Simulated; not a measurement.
# Nudged elastic band of AlBH$_{3}$O$_{2}$F

- system: AlBH$_{3}$O$_{2}$F, SMILES B[O][Al]([OH])[F]
- method: RKS PBE-D4/def2-SVP

It belongs to a series of runs on one base structure; here: band between the two ends. Figures and captions count atoms from 1; the log counts them from 0 in places.

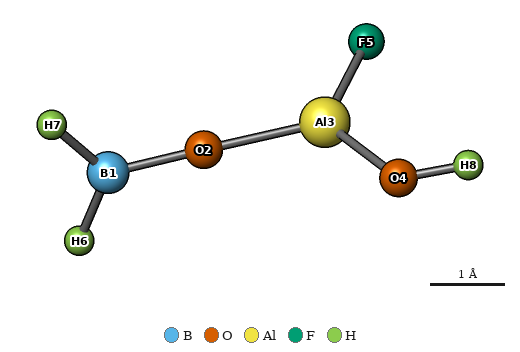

**Figure 1.** The input geometry (ball-and-stick view, seen at a tilt; atoms are numbered from 1 in the order of the input). Sticks mark near contacts.

**Input file**
```yaml
crystal:
  periodic: [false, false, false]
  atoms:
    - { symbol: B, position_ang: [-0.24249, 1.948436, 0.039857] }
    - { symbol: O, position_ang: [-0.064497, 0.626807, -0.13532] }
    - { symbol: Al, position_ang: [0.148292, -1.043966, -0.338509] }
    - { symbol: O, position_ang: [0.271948, -2.023731, 1.04424] }
    - { symbol: F, position_ang: [0.228432, -1.654653, -1.888545] }
    - { symbol: H, position_ang: [-1.379669, 2.394552, 0.116195] }
    - { symbol: H, position_ang: [0.735963, 2.679473, 0.118461] }
    - { symbol: H, position_ang: [0.39422, -2.984018, 0.987821] }
basis:
  gaussian: { orbitals: def2-SVP }
hamiltonian:
  xc: pbe
  dispersion: d4
neb:
  order_check: false
  images: 5
  f_tol: 0.05
  max_iterations: 60
  initial_path: idpp
  final_atoms:
    - { symbol: B, position_ang: [-0.22791955, 1.82914581, 0.10148805] }
    - { symbol: O, position_ang: [-0.05549621, 0.51750454, -0.14502202] }
    - { symbol: Al, position_ang: [0.15785456, -1.12685712, -0.53058052] }
    - { symbol: O, position_ang: [0.31740013, -2.35219812, 0.6336207] }
    - { symbol: F, position_ang: [0.21391683, -1.55672099, -2.13631346] }
    - { symbol: H, position_ang: [-1.36296339, 2.27473689, 0.20766214] }
    - { symbol: H, position_ang: [0.75387949, 2.54970015, 0.2240871] }
    - { symbol: H, position_ang: [0.29552714, -2.19241116, 1.58925801] }
```

Command:
```bash
dft run input.yaml --threads 1 --pin off --max-ram 2048MiB --backend cpu --events-out ev --progress --plain --runs-dir out
```

**The program's output**
```
Engine: dft, aarch64-unknown-linux-gnu
Functional definition: PBE
  parameter kappa = 0.804
  parameter beta = 0.06672455060314922
  exchange = pbe_x(kappa = kappa, mu = beta*pi^2/3)
  correlation = pbe_c(beta = beta)
955 factors; their error is unknown
mean field evaluation 1: about -14105.7455 eV, gradient 8.5e1 eV
mean field evaluation 2: about -14043.9537 eV, gradient 1.9e2 eV
mean field evaluation 4: about -14118.2350 eV, gradient 1.8e1 eV
mean field evaluation 8: about -14118.7646 eV, gradient 2.8e-1 eV
mean field evaluation 16: about -14118.7238 eV, gradient 6.4e-5 eV
mean field -14118.72378948 eV, -518.8535292487 hartree, gradient 6.4e-5 eV, S^2 0.000000; 0 other end points of the search recorded, 0 dependent functions left out
the calculation of the forces begins
reference -14118.72383167 eV, -518.8535307993 hartree; 23, 23 occupied and 66, 66 virtual orbitals, 955 factors
955 factors; their error is unknown
mean field evaluation 32: about -14118.6951 eV, gradient 6.3e-4 eV
mean field -14118.69511949 eV, -518.8524756461 hartree, gradient 6.3e-5 eV, S^2 0.000000; 0 other end points of the search recorded, 0 dependent functions left out
[... from here on the field's lines of each further geometry are left out, up to the last ...]
NEB iter   1: max|band force component| = 7.631e-1 eV/Å  barrier→ = 0.1748 eV  barrier← = 0.1462 eV  Δτ_max = 0.0234 Å  (182 SCF iters)
NEB iter   2: max|band force component| = 4.303e-1 eV/Å  barrier→ = 0.1510 eV  barrier← = 0.1225 eV  CI = image 3  Δτ_max = 0.0634 Å  (140 SCF iters)
NEB iter   3: max|band force component| = 4.840e-1 eV/Å  barrier→ = 0.1424 eV  barrier← = 0.1138 eV  CI = image 3  Δτ_max = 0.0317 Å  (140 SCF iters)
NEB iter   4: max|band force component| = 1.456e-1 eV/Å  barrier→ = 0.1342 eV  barrier← = 0.1057 eV  CI = image 3  Δτ_max = 0.0633 Å  (136 SCF iters)
NEB iter   5: max|band force component| = 2.023e-1 eV/Å  barrier→ = 0.1345 eV  barrier← = 0.1060 eV  CI = image 3  Δτ_max = 0.0317 Å  (133 SCF iters)
NEB iter   6: max|band force component| = 1.426e-1 eV/Å  barrier→ = 0.1309 eV  barrier← = 0.1024 eV  CI = image 3  Δτ_max = 0.0239 Å  (137 SCF iters)
NEB iter   7: max|band force component| = 7.464e-2 eV/Å  barrier→ = 0.1310 eV  barrier← = 0.1025 eV  CI = image 3  Δτ_max = 0.0151 Å  (134 SCF iters)
NEB iter   8: max|band force component| = 7.948e-2 eV/Å  barrier→ = 0.1317 eV  barrier← = 0.1032 eV  CI = image 3  Δτ_max = 0.0075 Å  (134 SCF iters)
the calculation of the forces begins
reference -14118.68310847 eV, -518.8520342492 hartree; 23, 23 occupied and 66, 66 virtual orbitals, 955 factors
955 factors; their error is unknown
mean field -14118.59213096 eV, -518.8486908875 hartree, gradient 1.0e-5 eV, S^2 0.000000; 1 other end points of the search recorded, 0 dependent functions left out
the calculation of the forces begins
reference -14118.59217351 eV, -518.8486924511 hartree; 23, 23 occupied and 66, 66 virtual orbitals, 955 factors
NEB iter   9: max|band force component| = 3.067e-2 eV/Å  barrier→ = 0.1312 eV  barrier← = 0.1027 eV  CI = image 3  Δτ_max = 0.0000 Å  (261 SCF iters)
```

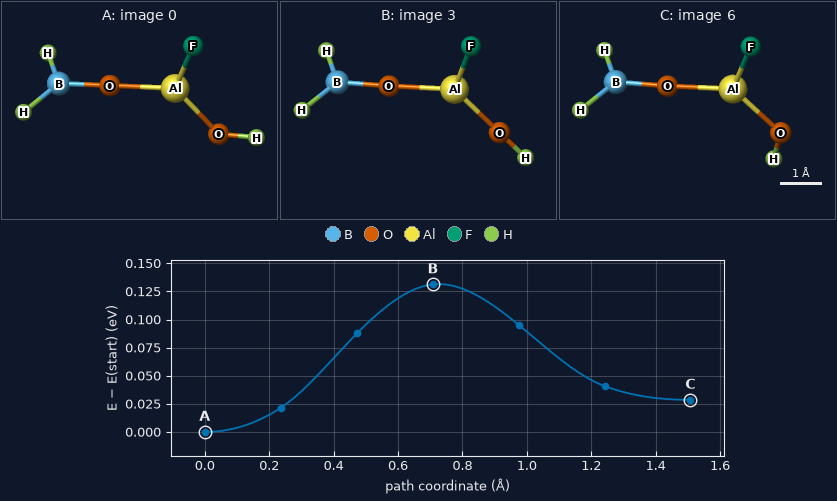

**Figure 2.** Images of the last band (counted from 0; ball-and-stick, seen at a tilt) above the energy along the path; the line is a cubic interpolation that uses the forces. The highest image is number 3, 0.131 eV above the start and 0.103 eV above the end (the climbing image); the end lies 0.029 eV above the start. The path is 1.51 Å long. The band converged in 9 iterations.

```
Total energy: -14118.72128683 eV, -518.8534372780 hartree
Atom 0 at    -0.240038     1.905439     0.157712 Å, force     0.004019     0.007460    -0.011923 eV/Å
Atom 1 at    -0.063271     0.602019    -0.115961 Å, force     0.000123    -0.002206    -0.001928 eV/Å
Atom 2 at     0.150837    -1.038063    -0.507225 Å, force    -0.015355    -0.006127    -0.004893 eV/Å
Atom 3 at     0.301619    -2.203765     0.655023 Å, force     0.002635     0.009545     0.029470 eV/Å
Atom 4 at     0.194128    -1.418007    -2.128058 Å, force     0.006541    -0.002628    -0.009312 eV/Å
Atom 5 at    -1.376371     2.346113     0.276484 Å, force    -0.000759    -0.001623     0.006804 eV/Å
Atom 6 at     0.738929     2.630166     0.283309 Å, force     0.000446     0.002535     0.006959 eV/Å
Atom 7 at     0.386366    -2.881001     1.322916 Å, force     0.002350    -0.006956    -0.015177 eV/Å
Dipole moment:     0.058346    -0.427441     0.384039 e Å
this run last wrote the band of iteration 9 to [file]
```

**The last band as extended XYZ (Å, eV, eV/Å)**
```
8
Properties=species:S:1:pos:R:3:forces:R:3 image=0 energy=-14118.85246
B    -0.2425    1.9484    0.0399   -0.0012   0.0003   0.0002
O    -0.0645    0.6268   -0.1353    0.0008  -0.0026  -0.0018
Al    0.1483   -1.0440   -0.3385   -0.0003   0.0030   0.0073
O     0.2719   -2.0237    1.0442   -0.0003   0.0018  -0.0032
F     0.2284   -1.6547   -1.8885    0.0003  -0.0010  -0.0037
H    -1.3797    2.3946    0.1162   -0.0002   0.0016   0.0001
H     0.7360    2.6795    0.1185    0.0003  -0.0008  -0.0001
H     0.3942   -2.9840    0.9878    0.0006  -0.0023   0.0012
8
Properties=species:S:1:pos:R:3:forces:R:3 image=1 energy=-14118.83094
B    -0.2407    1.9225    0.0728    0.0003   0.0090  -0.0043
O    -0.0653    0.6137   -0.1758   -0.0023   0.0090  -0.0150
Al    0.1494   -1.0522   -0.4185   -0.0021   0.0088   0.0297
O     0.2731   -2.0060    0.9686   -0.0057   0.0442   0.0945
F     0.2193   -1.5965   -1.9935    0.0081  -0.0575   0.0522
H    -1.3770    2.3654    0.1793   -0.0020   0.0069  -0.0014
H     0.7394    2.6470    0.1873   -0.0002   0.0075  -0.0019
H     0.3941   -2.9511    1.1239    0.0039  -0.0280  -0.1538
8
Properties=species:S:1:pos:R:3:forces:R:3 image=2 energy=-14118.76476
B    -0.2401    1.9113    0.1109    0.0017  -0.0002  -0.0057
O    -0.0640    0.6053   -0.1505   -0.0025   0.0133  -0.0302
Al    0.1499   -1.0486   -0.4730   -0.0038  -0.0063   0.0135
O     0.2846   -2.0798    0.8285   -0.0169   0.1409   0.1579
F     0.2061   -1.5010   -2.0764    0.0082  -0.0486   0.0341
H    -1.3764    2.3533    0.2241   -0.0004   0.0019   0.0016
H     0.7392    2.6365    0.2313   -0.0001   0.0032   0.0012
H     0.3928   -2.9340    1.2494    0.0138  -0.1042  -0.1723
8
Properties=species:S:1:pos:R:3:forces:R:3 image=3 energy=-14118.72124
B    -0.2400    1.9054    0.1577    0.0040   0.0075  -0.0119
O    -0.0633    0.6020   -0.1160    0.0001  -0.0022  -0.0019
Al    0.1508   -1.0381   -0.5072   -0.0154  -0.0061  -0.0049
O     0.3016   -2.2038    0.6550    0.0026   0.0095   0.0295
F     0.1941   -1.4180   -2.1281    0.0065  -0.0026  -0.0093
H    -1.3764    2.3461    0.2765   -0.0008  -0.0016   0.0068
H     0.7389    2.6302    0.2833    0.0004   0.0025   0.0070
H     0.3864   -2.8810    1.3229    0.0024  -0.0070  -0.0152
8
Properties=species:S:1:pos:R:3:forces:R:3 image=4 energy=-14118.75732
B    -0.2381    1.8887    0.2049   -0.0033   0.0067   0.0114
O    -0.0621    0.5849   -0.0731    0.0051  -0.0295   0.0317
Al    0.1486   -1.0394   -0.5341   -0.0042   0.0180  -0.0094
O     0.3199   -2.3437    0.4899    0.0198  -0.1503  -0.0902
F     0.1868   -1.3486   -2.1687   -0.0013   0.0187  -0.0287
H    -1.3740    2.3289    0.3292    0.0017  -0.0080   0.0020
H     0.7403    2.6135    0.3350    0.0019  -0.0097   0.0013
H     0.3707   -2.7416    1.3611   -0.0197   0.1541   0.0819
8
Properties=species:S:1:pos:R:3:forces:R:3 image=5 energy=-14118.81167
B    -0.2343    1.8508    0.2477   -0.0009  -0.0022   0.0148
O    -0.0593    0.5475   -0.0398    0.0044  -0.0295   0.0256
Al    0.1507   -1.0561   -0.5730    0.0012  -0.0043  -0.0251
O     0.3310   -2.4237    0.4035    0.0054  -0.0423  -0.0124
F     0.1834   -1.3074   -2.2174   -0.0009   0.0061  -0.0175
H    -1.3695    2.2906    0.3785    0.0025  -0.0143   0.0019
H     0.7445    2.5741    0.3814    0.0017  -0.0160   0.0015
H     0.3459   -2.5330    1.3634   -0.0134   0.1024   0.0112
8
Properties=species:S:1:pos:R:3:forces:R:3 image=6 energy=-14118.82392
B    -0.2327    1.8252    0.1482    0.0010  -0.0055  -0.0010
O    -0.0580    0.5205   -0.1316   -0.0003  -0.0016  -0.0016
Al    0.1579   -1.1132   -0.5589    0.0001   0.0029   0.0027
O     0.3285   -2.3663    0.5737   -0.0014   0.0011  -0.0004
F     0.2050   -1.5032   -2.1751    0.0003   0.0013   0.0007
H    -1.3684    2.2644    0.2724   -0.0006   0.0008   0.0007
H     0.7477    2.5456    0.2823    0.0002   0.0011  -0.0004
H     0.3123   -2.2301    1.5331    0.0006  -0.0001  -0.0007
```

**Summary**

```tsv
quantity	value
outcome	converged
highest image above the start	0.131 eV
highest image above the end	0.103 eV
hardware	1 thread of Arm Neoverse V1, 24 GiB of memory available, shared host
wall time	1.9 min
peak memory	0.12 GiB
```

**Notes**

Whether the highest image is a saddle point, and of what order, was not checked.
